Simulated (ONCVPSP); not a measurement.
Pseudopotential generation for Md (part 2 of 2)

The same run, continued: mendelevium (Md, Z = 101), core [Xe] 4f14 5d10, reference valence 5f13 6s2 6p6 7s2, valence charge 23. Method: ONCV potential, PBEsol, fully relativistic, made with ONCVPSP 4.0.1.

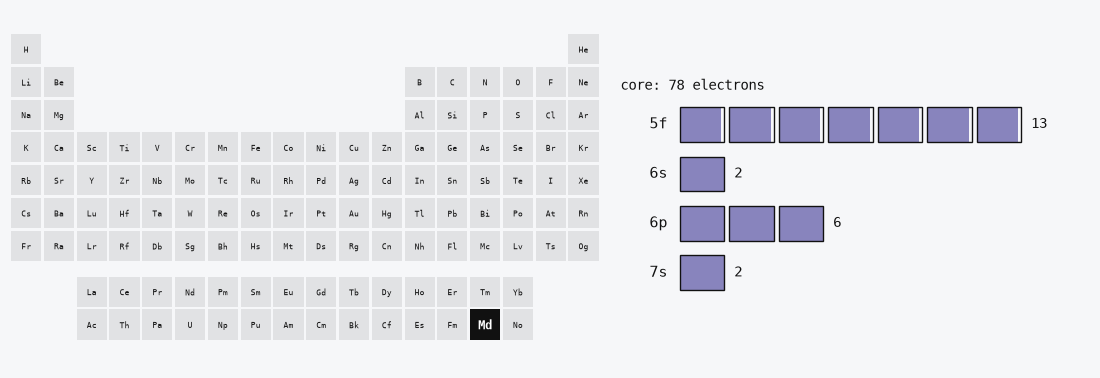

Left, the place of mendelevium in the periodic table; right, the valence shells of the reference configuration: a box for each of the 2l + 1 orbitals, shaded by the share of the shell that is filled, with the electron count at the right.

## Log (extracts), continued
```
 Testing for bound ghosts
   n   l    E NL Schr. Eq   E Basis Diag.   E Cutoff

       0                      -43.601816     87.77  WARNING - GHOST(-)
       0                       -2.501089     87.77  WARNING - GHOST(-)
   1   0       -2.267735       -2.267729     87.77
   2   0       -0.152033       -0.114076     87.77

       1                      -23.646187     55.98  WARNING - GHOST(-)
   2   1       -1.379877       -1.379863     55.98

       2                      -49.706796    150.40  WARNING - GHOST(-)
       2                       -4.332166    150.40  WARNING - GHOST(-)
   3   2       -0.023930        0.139847    150.40

   4   3       -0.236744       -0.205669    362.27

 Testing for highly-localized positive-energy ghosts
       l    <radius>/rc     E Basis Diag.   E Cutoff

       2        0.449456       59.369292    150.40  WARNING - GHOST(+)

Test configuration 0

   n   l kap    f        eae           eps        diff
   1   0  -1  2.0000-5372.62437268
   2   0  -1  2.0000-1040.78253663
   2   1  -2  4.0000 -779.20317708
   2   1   1  2.0000-1005.83617720
   3   0  -1  2.0000 -270.13419068
   3   1  -2  4.0000 -200.89050718
   3   1   1  2.0000 -254.38628035
   3   2  -3  6.0000 -166.99928266
   3   2   2  4.0000 -177.17456214
   4   0  -1  2.0000  -72.30777691
   4   1  -2  4.0000  -50.46086884
   4   1   1  2.0000  -65.05228438
   4   2  -3  6.0000  -36.74628422
   4   2   2  4.0000  -39.31522848
   4   3  -4  8.0000  -21.33491558
   4   3   3  6.0000  -22.05287227
   5   0  -1  2.0000  -16.63719409
   5   1  -2  4.0000   -9.81736680
   5   1   1  2.0000  -13.63711009
   5   2  -3  6.0000   -4.94673437
   5   2   2  4.0000   -5.50776699
   5   3  -4  7.4286   -0.15869790   -0.15859798    9.99E-05
   5   3   3  5.5714   -0.23731191   -0.23674440    5.68E-04
   6   0  -1  2.0000   -2.26776891   -2.26773455    3.44E-05
   6   1  -2  4.0000   -0.80734997   -0.80735442   -4.44E-06
   6   1   1  2.0000   -1.37987760   -1.37987692    6.73E-07
   7   0  -1  2.0000   -0.15203508   -0.15203284    2.24E-06

    Total energies and differences
      AE_ref= -3.58496549E+04  AE_tst= -3.58496549E+04  dif=  0.00E+00
      PS_ref= -1.83980899E+02  PS_tst= -1.83980899E+02  dif=  2.84E-14
      PSP excitation error= -2.84E-14

Test configuration 1

   n   l kap    f        eae           eps        diff
   1   0  -1  2.0000-5372.87904251
   2   0  -1  2.0000-1041.03598056
   2   1  -2  4.0000 -779.45654959
   2   1   1  2.0000-1006.08982440
   3   0  -1  2.0000 -270.38672574
   3   1  -2  4.0000 -201.14301240
   3   1   1  2.0000 -254.63887203
   3   2  -3  6.0000 -167.25180721
   3   2   2  4.0000 -177.42712263
   4   0  -1  2.0000  -72.56039593
   4   1  -2  4.0000  -50.71351091
   4   1   1  2.0000  -65.30490482
   4   2  -3  6.0000  -36.99891459
   4   2   2  4.0000  -39.56785723
   4   3  -4  8.0000  -21.58745687
   4   3   3  6.0000  -22.30540886
   5   0  -1  2.0000  -16.88991846
   5   1  -2  4.0000  -10.07036442
   5   1   1  2.0000  -13.88987949
   5   2  -3  6.0000   -5.20007253
   5   2   2  4.0000   -5.76099373
   5   3  -4  7.4286   -0.41258314   -0.41250429    7.88E-05
   5   3   3  5.5714   -0.49136621   -0.49082980    5.36E-04
   6   0  -1  2.0000   -2.52344688   -2.52317493    2.72E-04
   6   1  -2  4.0000   -1.06185487   -1.06177843    7.64E-05
   6   1   1  2.0000   -1.63569347   -1.63552696    1.67E-04
   7   0  -1  1.0000   -0.35607976   -0.35607882    9.40E-07

    Total energies and differences
      AE_ref= -3.58496549E+04  AE_tst= -3.58494029E+04  dif=  2.52E-01
      PS_ref= -1.83980899E+02  PS_tst= -1.83728927E+02  dif=  2.52E-01
      PSP excitation error=  2.02E-05

Test configuration 2

   n   l kap    f        eae           eps        diff
   1   0  -1  2.0000-5373.17306534
   2   0  -1  2.0000-1041.32794296
   2   1  -2  4.0000 -779.74838804
   2   1   1  2.0000-1006.38211529
   3   0  -1  2.0000 -270.67720897
   3   1  -2  4.0000 -201.43344558
   3   1   1  2.0000 -254.92944642
   3   2  -3  6.0000 -167.54227037
   3   2   2  4.0000 -177.71764393
   4   0  -1  2.0000  -72.85100700
   4   1  -2  4.0000  -51.00415350
   4   1   1  2.0000  -65.59551805
   4   2  -3  6.0000  -37.28953693
   4   2   2  4.0000  -39.85847853
   4   3  -4  8.0000  -21.87793694
   4   3   3  6.0000  -22.59588192
   5   0  -1  2.0000  -17.18065656
   5   1  -2  4.0000  -10.36150609
   5   1   1  2.0000  -14.18068418
   5   2  -3  6.0000   -5.49170333
   5   2   2  4.0000   -6.05246405
   5   3  -4  7.4286   -0.70449857   -0.70452608   -2.75E-05
   5   3   3  5.5714   -0.78356787   -0.78316122    4.07E-04
   6   0  -1  2.0000   -2.81807825   -2.81747461    6.04E-04
   6   1  -2  4.0000   -1.35271623   -1.35249481    2.21E-04
   6   1   1  2.0000   -1.92994978   -1.92952762    4.22E-04
   7   0  -1  0.0000   -0.58112857   -0.58112857    0.00E+00

    Total energies and differences
      AE_ref= -3.58496549E+04  AE_tst= -3.58489356E+04  dif=  7.19E-01
      PS_ref= -1.83980899E+02  PS_tst= -1.83261691E+02  dif=  7.19E-01
      PSP excitation error=  9.59E-06

Test configuration 3

   n   l kap    f        eae           eps        diff
   1   0  -1  2.0000-5373.76859370
   2   0  -1  2.0000-1041.93342815
   2   1  -2  4.0000 -780.35425535
   2   1   1  2.0000-1006.98527230
   3   0  -1  2.0000 -271.29242260
   3   1  -2  4.0000 -202.04889610
   3   1   1  2.0000 -255.54401587
   3   2  -3  6.0000 -168.15747383
   3   2   2  4.0000 -178.33244870
   4   0  -1  2.0000  -73.46506956
   4   1  -2  4.0000  -51.61777142
   4   1   1  2.0000  -66.20955007
   4   2  -3  6.0000  -37.90322615
   4   2   2  4.0000  -40.47223461
   4   3  -4  8.0000  -22.49264973
   4   3   3  6.0000  -23.21066538
   5   0  -1  2.0000  -17.79193952
   5   1  -2  4.0000  -10.96794352
   5   1   1  2.0000  -14.79117675
   5   2  -3  6.0000   -6.09132739
   5   2   2  4.0000   -6.65427755
   5   3  -4  6.8571   -1.26626519   -1.26915530   -2.89E-03
   5   3   3  5.1429   -1.34975486   -1.35250987   -2.76E-03
   6   0  -1  2.0000   -3.36309360   -3.36697847   -3.88E-03
   6   1  -2  4.0000   -1.84117461   -1.83959882    1.58E-03
   6   1   1  2.0000   -2.45615566   -2.45722235   -1.07E-03
   7   0  -1  0.0000   -0.90784287   -0.90784287    0.00E+00

    Total energies and differences
      AE_ref= -3.58496549E+04  AE_tst= -3.58479208E+04  dif=  1.73E+00
      PS_ref= -1.83980899E+02  PS_tst= -1.82245688E+02  dif=  1.74E+00
      PSP excitation error= -1.15E-03

Test configuration 4

   n   l kap    f        eae           eps        diff
   1   0  -1  2.0000-5373.05882824
   2   0  -1  2.0000-1041.20564950
   2   1  -2  4.0000 -779.62591468
   2   1   1  2.0000-1006.26187007
   3   0  -1  2.0000 -270.54789138
   3   1  -2  4.0000 -201.30396216
   3   1   1  2.0000 -254.80063181
   3   2  -3  6.0000 -167.41287227
   3   2   2  4.0000 -177.58853308
   4   0  -1  2.0000  -72.72198490
   4   1  -2  4.0000  -50.87534935
   4   1   1  2.0000  -65.46654124
   4   2  -3  6.0000  -37.16065250
   4   2   2  4.0000  -39.72957923
   4   3  -4  8.0000  -21.74840325
   4   3   3  6.0000  -22.46631552
   5   0  -1  2.0000  -17.05233728
   5   1  -2  4.0000  -10.23491510
   5   1   1  2.0000  -14.05267946
   5   2  -3  6.0000   -5.36640255
   5   2   2  4.0000   -5.92679179
   5   3  -4  7.4286   -0.57161444   -0.57044404    1.17E-03
   5   3   3  5.5714   -0.65188512   -0.64983000    2.06E-03
   6   0  -1  2.0000   -2.68454049   -2.68502714   -4.87E-04
   6   1  -2  3.3333   -1.19558006   -1.19916502   -3.58E-03
   6   1   1  1.6667   -1.78843102   -1.79110436   -2.67E-03
   7   0  -1  2.0000   -0.41205354   -0.41190554    1.48E-04

    Total energies and differences
      AE_ref= -3.58496549E+04  AE_tst= -3.58484640E+04  dif=  1.19E+00
      PS_ref= -1.83980899E+02  PS_tst= -1.82788446E+02  dif=  1.19E+00
      PSP excitation error= -1.54E-03
```

## Results in brief

- outcome: generated, with a ghost state
- cutoffs needed: 97 Ha and 205 Ha (the cutoffs at which the residual kinetic energy of the hardest occupied pseudo-wave falls to 1 and 0.1 mHa per electron)
- ghost test: GHOST(-) flagged for s at -1186.5 eV, s at -68.1 eV, p3/2 at -812.4 eV, d5/2 at -1084.0 eV, d5/2 at -111.0 eV; no localised positive-energy state flagged (flags above 300 eV left out) (the first five of each kind)
- largest excitation error: -42 meV (all-electron minus pseudo) for 5f13 6s2 6p5 7s2, out of 4 test configurations
- rms error of d²Exc/dni dnj: 5.81 mHa without and 2.64 mHa with the model core
- range over which the phases arctan(r R′/R) at the test radius agree within 0.05 rad (a looser test near the poles than one of phase shifts): s: from about -2.5 Ha upwards; p3/2: up to about 2.8 Ha; p1/2: over the whole range computed; d5/2: from about -3.4 Ha upwards; d3/2: from about -3.6 Ha upwards; f7/2: over the whole range computed; f5/2: over the whole range computed
- hardware: 1 CPU thread, shared host
- wall time: 10 s

## Notes

The potential has a bound ghost state, so it can't be used as it stands.
